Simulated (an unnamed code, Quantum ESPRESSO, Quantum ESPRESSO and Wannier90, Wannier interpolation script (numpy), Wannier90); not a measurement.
# Spin Hall response of 1T MoSe2 monolayer

How well does 1T MoSe2 monolayer turn a charge current into a spin current?

Method: PBE, plane waves, spinors with spin–orbit coupling; Wannier interpolation, in Quantum ESPRESSO and Wannier90.

## 1. Set-up

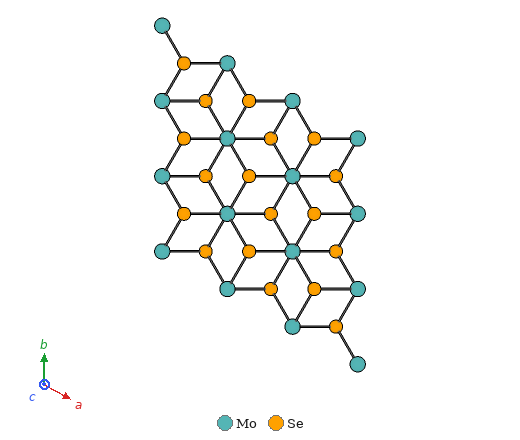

The cell as given, from above (molybdenum teal, selenium orange). 3×3×1 cells are drawn. Some periodic images of atoms are drawn too.

The cell holds 3 atoms: 1 Mo and 2 Se. Its edges and angles: a = 3.759 Å, b = 3.759 Å, c = 16.160 Å, α = 90.0°, β = 90.0°, γ = 120.0°. own sheet built from covalent radii, 13 A of vacuum; start for a relaxation. Vacuum lies along c.

 

## 2. Coarse relaxation

The built sheet is only a guess, so atoms and in-plane cell are relaxed first, cheaply: no spin–orbit coupling and a coarse mesh. The height of the cell is held.

input.yaml reads:

```yaml
crystal:
  lattice:
    - [3.75928, 0.0, 0.0]
    - [-1.87964, 3.255632, 0.0]
    - [0.0, 0.0, 16.16]
  atoms:
    - { symbol: Mo, position: [0.0, 0.0, 0.5] }
    - { symbol: Se, position: [0.33333333, 0.66666667, 0.59783434] }
    - { symbol: Se, position: [0.66666667, 0.33333333, 0.40216566] }
kpoints:
  mp_grid: { grid: [5, 5, 1] }
scf:
  occupations: { method: fermi_dirac, width: 0.05 }
  max_iter: 100
hamiltonian:
  xc: pbe
relax:
  adjacent_minimum: "off"
  f_tol: 0.05
  max_steps: 40
  cell: { fix: [c, alpha, beta] }
```

On the command line:

```console
$ dft run input.yaml --threads 4 --pin off --max-ram 10240MiB --backend cpu --events-out ev --progress --plain --runs-dir out
```

Numbers of over 12 decimals in the logs are rounded to 6 here.

Output:

```text
Engine: dft, x86_64-unknown-linux-gnu
Pseudopotentials: kind: paw
Pseudopotential: Mo, paw, valence charge 14, recommended cutoff 420 eV (normal), Mo.paw
Pseudopotential: Se, paw, valence charge 16, recommended cutoff 420 eV (normal), Se.paw
Functional definition: PBE
  parameter kappa = 0.804
  parameter beta = 0.066725
  exchange = pbe_x(kappa = kappa, mu = beta*pi^2/3)
[...]
F+E_penalty+E_count = -15895.51957661 eV   max|allowed force component| = 1.303e-2 eV/Å   (the final SCF, on the basis selected at the relaxed cell)
  cell:  # Å, volume = 152.0261 Å³
    - [3.295893, 0, 0]
    - [-1.647946, 2.854327, 0]
    - [0, 0, 16.16]
  atoms:
    - { symbol: Mo, position: [0, 0, 0.5] }
    - { symbol: Se, position: [0.333333, 0.666667, 0.605737] }
    - { symbol: Se, position: [0.666667, 0.333333, 0.394263] }
[key lines of the parts left out:]
SCF converged after 7 iterations
Free energy (F): -15895.519577 eV
Fermi energy:    2.200542 eV
P = ⅓ Tr σ = 0.0296 GPa (0.296 kbar)
```

Elapsed: 16 s, on 4 threads of Intel Xeon at 2.70GHz, shared host; peak memory 0.51 GiB.

Relaxation path:

```tsv
step	energy less that of the first step (eV)	largest force component (eV/Å)	pressure (GPa)	volume (Å³)
1	0.0000	1.0345	-4.56	197.78
2	-0.3402	1.5236	1.31	178.98
3	-0.7433	0.1681	-0.97	164.93
4	-0.8201	0.2339	0.12	147.79
5	-0.8355	0.0325	-0.22	153.14
6	-0.8364	0.0123	0.03	152.03
7*	-0.8349	0.0130	0.03	152.03
```

Relaxation steps marked * repeat the geometry before them on a plane-wave basis chosen anew for their cell, so energy and pressure can jump there.

Forces are held to the 12 operations that the run works with; a distortion that breaks them can't arise in this run.

```tsv
cell as run	before	after	change
a (Å)	3.759	3.296	-12.3 %
b (Å)	3.759	3.296	-12.3 %
```

The atoms that moved most (Å, along periodic axes as changes of fractional coordinates times the final cell, across vacuum about the mean position):

```tsv
atom	dx	dy	dz	length
Se2	0.000	0.000	0.128	0.128
Se3	0.000	0.000	-0.128	0.128
```

The relaxed structure:

```xyz
3
Lattice="3.2959 0.0000 0.0000 -1.6479 2.8543 0.0000 0.0000 0.0000 16.1600" Properties=species:S:1:pos:R:3
Mo    0.0000    0.0000    8.0800
Se    0.0000    1.9029    9.7887
Se    1.6479    0.9514    6.3713
```

## 3. Relaxation

A finer mesh and a tighter force limit finish the relaxation; a new start also renews the basis for the changed cell.

input.yaml reads:

```yaml
crystal:
  lattice:
    - [3.2958927059, 0.0, 0.0]
    - [-1.647946353, 2.8543268115, 0.0]
    - [0.0, 0.0, 16.16]
  atoms:
    - { symbol: Mo, position: [0.0, 0.0, 0.5] }
    - { symbol: Se, position: [0.3333333333, 0.6666666667, 0.6057366859] }
    - { symbol: Se, position: [0.6666666667, 0.3333333333, 0.3942633141] }
kpoints:
  mp_grid: { grid: [8, 8, 1] }
scf:
  occupations: { method: fermi_dirac, width: 0.05 }
  max_iter: 100
hamiltonian:
  xc: pbe
relax:
  adjacent_minimum: "off"
  f_tol: 0.01
  max_steps: 60
  cell: { fix: [c, alpha, beta] }
```

Output:

```text
[...]
Crystal: 3 atoms, lattice volume = 152.026 Å³
Basis set: ecut = 420 eV, 3007 PW (Γ), exchange–correlation on 48×48×240 points (8 copies of the dense FFT grid, shifted against one another)
Bands: 28, of which v1, the nominal top of the filled ones, is band 23 counted from 1 (22 counted from 0)
Symmetry: 12 space group operations
[...]
k-points: 10 of 64
[...]
-0.000000       0.000000      -0.001822
  P = ⅓ Tr σ = -0.0038 GPa (-0.038 kbar)
--- Relaxed structure (3 steps of the walk, 3 accepted, 1 SCFs on fresh bases) ---
[...]
cell:  # Å, volume = 151.0706 Å³
    - [3.285519, 2.877676958298933e-11, 0]
    - [-1.642760, 2.845343, 0]
    - [0, 0, 16.16]
  atoms:
    - { symbol: Mo, position: [0, 0, 0.500000] }
    - { symbol: Se, position: [0.333333, 0.666667, 0.606487] }
    - { symbol: Se, position: [0.666667, 0.333333, 0.393513] }
[key lines of the parts left out:]
SCF converged after 5 iterations
Free energy (F): -15895.507321 eV
Fermi energy:    2.413682 eV
```

It took 5.6 s on 4 threads; peak memory 0.5 GiB.

Relaxation path:

```tsv
step	energy less that of the first step (eV)	largest force component (eV/Å)	pressure (GPa)	volume (Å³)
1	0.0000	0.0899	0.10	152.03
2	-0.0006	0.0830	-0.17	150.81
3	-0.0012	0.0006	0.00	151.07
4*	-0.0011	0.0005	0.00	151.07
```

Relaxation steps marked * repeat the geometry before them on a plane-wave basis chosen anew for their cell, so energy and pressure can jump there.

The run keeps the 12 symmetry operations that it works with, so distortions that break them were not tested.

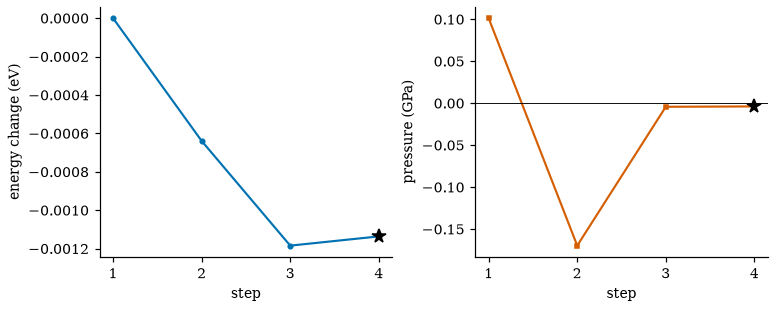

Energy and pressure along the relaxation. Stars mark steps on a basis chosen anew.

```tsv
cell as run	before	after	change
a (Å)	3.296	3.286	-0.3 %
b (Å)	3.296	3.286	-0.3 %
```

The atoms that moved most (Å, along periodic axes as changes of fractional coordinates times the final cell, across vacuum about the mean position):

```tsv
atom	dx	dy	dz	length
Se2	0.000	0.000	0.012	0.012
Se3	0.000	0.000	-0.012	0.012
```

The relaxed structure:

```xyz
3
Lattice="3.2855 0.0000 0.0000 -1.6428 2.8453 0.0000 0.0000 0.0000 16.1600" Properties=species:S:1:pos:R:3
Mo    0.0000    0.0000    8.0800
Se    0.0000    1.8969    9.8008
Se    1.6428    0.9484    6.3592
```

The relaxations use PAW potentials, the runs below norm-conserving ones.

## 4. Self-consistent run

A spin Hall current needs spin–orbit coupling here, so the states are spinors from the start. The run fixes the density and the energy scale for the windows of the Wannier step.

scf.in reads:

```
&control
  calculation = 'scf', prefix = 'w', outdir = './tmp', pseudo_dir = './pseudo'
/
&system
  ibrav = 0, nat = 3, ntyp = 2
  ecutwfc = 58
  occupations = 'smearing', smearing = 'fd', degauss = 0.003675
  nbnd = 59
  noncolin = .true., lspinorb = .true.
/
&electrons
  conv_thr = 1e-09, mixing_beta = 0.1, mixing_mode = 'plain', electron_maxstep = 100
/
CELL_PARAMETERS angstrom
 3.28551919 0.00000000 -0.00000000
 -1.64275960 2.84534308 0.00000000
 -0.00000000 0.00000000 16.16000000
ATOMIC_SPECIES
 Mo 1.0 Mo.upf
 Se 1.0 Se.upf
ATOMIC_POSITIONS crystal
 Mo -0.00000000 -0.00000000 0.50000000
 Se 0.33333333 0.66666667 0.60648656
 Se 0.66666667 0.33333333 0.39351344
K_POINTS automatic
 7 7 1 0 0 0
```

On the command line:

```console
$ OMP_NUM_THREADS=1 mpirun -n 4 pw.x -nk 4 -in scf.in > scf.out
```

Output:

```text
[excerpt: banner, timings and solver notes left out]
Program PWSCF v.7.5 starts
     bravais-lattice index     =            0
     lattice parameter (alat)  =       6.2087  a.u.
     unit-cell volume          =    1019.4751 (a.u.)^3
     number of atoms/cell      =            3
     number of atomic types    =            2
     number of electrons       =        46.00
     number of Kohn-Sham states=           59
     kinetic-energy cutoff     =      58.0000  Ry
     charge density cutoff     =     232.0000  Ry
     scf convergence threshold =      1.0E-09
     mixing beta               =       0.1000
     number of iterations used =            8  plain     mixing
     Exchange-correlation= PBE
                           (   1   4   3   4   0   0   0)
     Non magnetic calculation with spin-orbit
     celldm(1)=   6.208731  celldm(2)=   0.000000  celldm(3)=   0.000000
     celldm(4)=   0.000000  celldm(5)=   0.000000  celldm(6)=   0.000000
     crystal axes: (cart. coord. in units of alat)
               a(1) = (   1.000000   0.000000  -0.000000 )
               a(2) = (  -0.500000   0.866025   0.000000 )
               a(3) = (  -0.000000   0.000000   4.918553 )
     reciprocal axes: (cart. coord. in units 2 pi/alat)
               b(1) = (  1.000000  0.577350  0.000000 )
               b(2) = ( -0.000000  1.154701 -0.000000 )
               b(3) = (  0.000000  0.000000  0.203312 )
     PseudoPot. # 1 for Mo read from file:
     ./pseudo/Mo.upf
     Pseudo is Norm-conserving + core correction, Zval = 14.0
     Generated using ONCVPSP code by D. R. Hamann
     PseudoPot. # 2 for Se read from file:
     ./pseudo/Se.upf
     Pseudo is Norm-conserving + core correction, Zval = 16.0
     Generated using ONCVPSP code by D. R. Hamann
     atomic species   valence    mass     pseudopotential
     Mo               14.00     1.00000     Mo( 1.00)
     Se               16.00     1.00000     Se( 1.00)
     12 Sym. Ops., with inversion, found
   Cartesian axes
     site n.     atom                  positions (alat units)
         1        Mo     tau(   1) = (   0.0000000   0.0000000   2.4592765  )
         2        Se     tau(   2) = (  -0.0000000   0.5773503   2.9830362  )
         3        Se     tau(   3) = (   0.5000000   0.2886751   1.9355167  )
     number of k points=     8  Fermi-Dirac smearing, width (Ry)=  0.0037
                       cart. coord. in units 2pi/alat
        k(    1) = (   0.0000000   0.0000000   0.0000000), wk =   0.0204082
[... cut ...]
    -2.9462  -2.9462  -2.5661  -2.5661  -1.4917  -1.4917  -1.2046  -1.2046
    -0.4272  -0.4272   0.0134   0.0134   1.9784   1.9784   2.8896   2.8896
     3.9685   3.9685   4.6449   4.6449   5.9487   5.9487   8.7779   8.7779
     8.9013   8.9013   9.2060
          k = 0.1429 0.5774 0.0000 (  7558 PWs)   bands (ev):
   -58.9958 -58.9958 -46.3828 -46.3828 -46.3771 -46.3771 -46.3301 -46.3301
   -46.3285 -46.3285 -45.5004 -45.5004 -45.4927 -45.4927 -45.4608 -45.4608
   -45.4585 -45.4585 -45.4275 -45.4275 -45.4248 -45.4248 -34.8346 -34.8346
   -32.4133 -32.4133 -32.2898 -32.2898 -10.5975 -10.5975 -10.2297 -10.2297
    -3.7670  -3.7670  -2.6338  -2.6338  -1.7183  -1.7183  -1.1722  -1.1722
    -0.5886  -0.5886  -0.1233  -0.1233   1.8628   1.8628   3.5264   3.5264
     3.9496   3.9496   4.9528   4.9528   6.1937   6.1937   8.1184   8.1184
     8.6160   8.6160  10.4736
          k = 0.2857 0.4949 0.0000 (  7560 PWs)   bands (ev):
   -58.9948 -58.9948 -46.3789 -46.3789 -46.3761 -46.3761 -46.3341 -46.3341
   -46.3310 -46.3310 -45.4945 -45.4945 -45.4898 -45.4898 -45.4640 -45.4640
   -45.4610 -45.4610 -45.4320 -45.4320 -45.4280 -45.4280 -34.8369 -34.8369
   -32.4057 -32.4057 -32.3068 -32.3068 -10.3984 -10.3984 -10.3016 -10.3016
    -3.1119  -3.1119  -2.6288  -2.6288  -1.9283  -1.9283  -1.4726  -1.4726
    -0.9725  -0.9725  -0.7339  -0.7339   2.6531   2.6531   2.8429   2.8429
     3.8112   3.8112   4.7946   4.7946   5.9994   5.9994   8.7298   8.7298
     9.5958   9.5958   9.7730
     the Fermi energy is     2.7078 ev
!    total energy              =    -625.15808131 Ry
     estimated scf accuracy    <          2.2E-10 Ry
     smearing contrib. (-TS)   =      -0.00136103 Ry
     internal energy E=F+TS    =    -625.15672028 Ry
     The total energy is F=E-TS. E is the sum of the following terms:
     one-electron contribution =   -2118.41984779 Ry
     hartree contribution      =    1056.49900557 Ry
     xc contribution           =    -117.26400623 Ry
     ewald contribution        =     554.02812818 Ry
     convergence has been achieved in  17 iterations
     XML data file, charge density, pseudopotentials, collected wavefunctions
     Called by init_run:
     Called by electrons:
     Called by c_bands:
     Called by *egterg:
     Called by h_psi:
     General routines
     Parallel routines
=------------------------------------------------------------------------------=
   JOB DONE.
=------------------------------------------------------------------------------=
=------------------------------------------------------------------------------=
   JOB DONE.
=------------------------------------------------------------------------------=
```

Read from the output:

```yaml
fermi_energy: 2.708 eV
```

The run, held to time reversal, converged; its Fermi energy lies at 2.71 eV on this program's zero.

## 5. States along a path

A path that lies mostly off the mesh serves as the test of the interpolation.

bands.in reads:

```
&control
  calculation = 'bands', prefix = 'w', outdir = './tmp', pseudo_dir = './pseudo', verbosity = 'low'
/
&system
  ibrav = 0, nat = 3, ntyp = 2
  ecutwfc = 58
  occupations = 'smearing', smearing = 'fd', degauss = 0.003675
  nbnd = 59
  noncolin = .true., lspinorb = .true.
/
&electrons
  conv_thr = 1e-09, mixing_beta = 0.1, mixing_mode = 'plain', electron_maxstep = 100, diago_full_acc = .true.
/
CELL_PARAMETERS angstrom
 3.28551919 0.00000000 -0.00000000
 -1.64275960 2.84534308 0.00000000
 -0.00000000 0.00000000 16.16000000
ATOMIC_SPECIES
 Mo 1.0 Mo.upf
 Se 1.0 Se.upf
ATOMIC_POSITIONS crystal
 Mo -0.00000000 -0.00000000 0.50000000
 Se 0.33333333 0.66666667 0.60648656
 Se 0.66666667 0.33333333 0.39351344
K_POINTS crystal_b
4
 0.00000000 0.00000000 0.00000000 10
 0.50000000 0.00000000 -0.00000000 10
 0.33333333 0.33333333 -0.00000000 10
 0.00000000 0.00000000 0.00000000 10
```

On the command line:

```console
$ OMP_NUM_THREADS=1 mpirun -n 4 pw.x -nk 4 -in bands.in > bands.out
```

Output:

```text
[excerpt: banner, timings and solver notes left out]
[banner, memory and clock lines left out]
     bravais-lattice index     =            0
     lattice parameter (alat)  =       6.2087  a.u.
     unit-cell volume          =    1019.4751 (a.u.)^3
     number of atoms/cell      =            3
     number of atomic types    =            2
     number of electrons       =        46.00
     number of Kohn-Sham states=           59
     kinetic-energy cutoff     =      58.0000  Ry
     charge density cutoff     =     232.0000  Ry
     Exchange-correlation= PBE
[...]
-46.3296 -46.3296 -45.5221 -45.5221 -45.5051 -45.5051 -45.4728 -45.4728
   -45.4607 -45.4607 -45.4436 -45.4436 -45.4307 -45.4307 -34.7553 -34.7553
   -32.2941 -32.2941 -32.2126 -32.2126 -12.3322 -12.3322 -11.5073 -11.5073
    -3.5068  -3.5068  -0.4965  -0.4965  -0.4557  -0.4557  -0.3963  -0.3963
     1.3569   1.3569   1.8480   1.8480   1.8515   1.8515   2.9191   2.9191
     3.2799   3.2799   5.7055   5.7055   5.9545   5.9545   6.4134   6.4134
     6.9457   6.9457   7.8347
     XML data file, pseudopotentials, collected wavefunctions
```

## 6. Non-self-consistent run

This interface needs every point of a uniform mesh, without symmetry, and many empty states for the outer window.

nscf.in reads:

```
&control
  calculation = 'nscf', prefix = 'w', outdir = './tmp', pseudo_dir = './pseudo', verbosity = 'low'
/
&system
  ibrav = 0, nat = 3, ntyp = 2
  ecutwfc = 58
  occupations = 'smearing', smearing = 'fd', degauss = 0.003675
  nbnd = 122
  noncolin = .true., lspinorb = .true.
  nosym = .true., noinv = .true.
/
&electrons
  conv_thr = 1e-09, mixing_beta = 0.1, mixing_mode = 'plain', electron_maxstep = 100, diago_full_acc = .true.
/
CELL_PARAMETERS angstrom
 3.28551919 0.00000000 -0.00000000
 -1.64275960 2.84534308 0.00000000
 -0.00000000 0.00000000 16.16000000
ATOMIC_SPECIES
 Mo 1.0 Mo.upf
 Se 1.0 Se.upf
ATOMIC_POSITIONS crystal
 Mo -0.00000000 -0.00000000 0.50000000
 Se 0.33333333 0.66666667 0.60648656
 Se 0.66666667 0.33333333 0.39351344
K_POINTS crystal
25
 0.0000000000 0.0000000000 0.0000000000 0.04000000
 0.0000000000 0.2000000000 0.0000000000 0.04000000
 0.0000000000 0.4000000000 0.0000000000 0.04000000
 ... (the rest of the uniform mesh)
```

On the command line:

```console
$ OMP_NUM_THREADS=1 mpirun -n 4 pw.x -nk 4 -in nscf.in > nscf.out
```

Output:

```text
[excerpt: banner, timings and solver notes left out]
[banner, memory and clock lines left out]
     bravais-lattice index     =            0
     lattice parameter (alat)  =       6.2087  a.u.
     unit-cell volume          =    1019.4751 (a.u.)^3
     number of atoms/cell      =            3
     number of atomic types    =            2
     number of electrons       =        46.00
     number of Kohn-Sham states=          122
     kinetic-energy cutoff     =      58.0000  Ry
     charge density cutoff     =     232.0000  Ry
[...]
17.4506  17.4506  17.6145  17.6145  17.8945  17.8945  18.2985  18.2985
    19.4549  19.4549  20.0843  20.0843  20.2903  20.2903  20.5964  20.5964
    21.3866  21.3866  21.8885  21.8885  22.0427  22.0427  22.9135  22.9135
    22.9316  22.9316  23.2643  23.2643  23.3482  23.3482  24.4894  24.4894
    24.6077  24.6077
     the Fermi energy is     2.3919 ev
     (compare with:     2.7078 eV, computed in scf)
     XML data file, pseudopotentials, collected wavefunctions
```

## 7. The interface to Wannier90

Overlaps between neighbouring points give spreads and the position operator; the spin matrices serve the spin current.

pw2wan.in reads:

```
&inputpp
  outdir = './tmp', prefix = 'w', seedname = 'w'
  write_mmn = .true., write_amn = .true., write_spn = .true., spn_formatted = .true.
/
```

On the command line:

```console
$ OMP_NUM_THREADS=1 mpirun -n 4 pw2wannier90.x -in pw2wan.in > pw2wannier90.out
```

Output:

```text
[excerpt: banner, timings and solver notes left out]
[banner, memory and clock lines left out]
     Reading nscf_save data
     ./tmp/w.save/
     IMPORTANT: XC functional enforced from input :
     Exchange-correlation= PBE
                           (   1   4   3   4   0   0   0)
     Any further DFT definition will be discarded
     Please, verify this is what you really want
     Reading collected, re-writing distributed wavefunctions
      Spin CASE ( non-collinear )
  Wannier mode is: standalone
  -----------------
  *** Reading nnkp
  -----------------
[...]
0.000000    0.000000    2.459276  2  1  1    1.000000
[... cut ...]
  *** Compute  A projections
  Number of local k points =       25
  AMN calculated
  ---------------
  *** Compute  M
  ---------------
  Number of local k points =       25
  MMN calculated
  ------------------
  *** Compute  Spin
  ------------------
  Number of local k points =       25
  SPIN calculated
  *** Orbital terms are not computed
  *** SHC terms are not computed
  ----------------
  *** Write bands
  ----------------
  *** Plot info is not printed
  *** Parity info is not printed
  ------------
  *** Stop pp
  ------------
     Internal routines:
     Internal routines:
```

Hardware: 4 MPI ranks.

[end of part 1 of 3]

[Logs and program files are shortened in this print: banners, set-up blocks, solver, clock and traceback lines can be left out without a mark of their own.]

[Logs are printed without paths, hosts, clocks, repeated set-up lines and the standing remarks that a program may print on its own settings, such as how far it seeks lower states.]

[Hosts, paths, dates, database ids (printed as entryN), source tags and the programs' standing remarks are cut or masked in the printed files.]

[Where a cell is said to come from a database of computed structures, the database is the Materials Project.]

[Lattice constants of own cells that a recipe calls measured were typed without a cited source.]
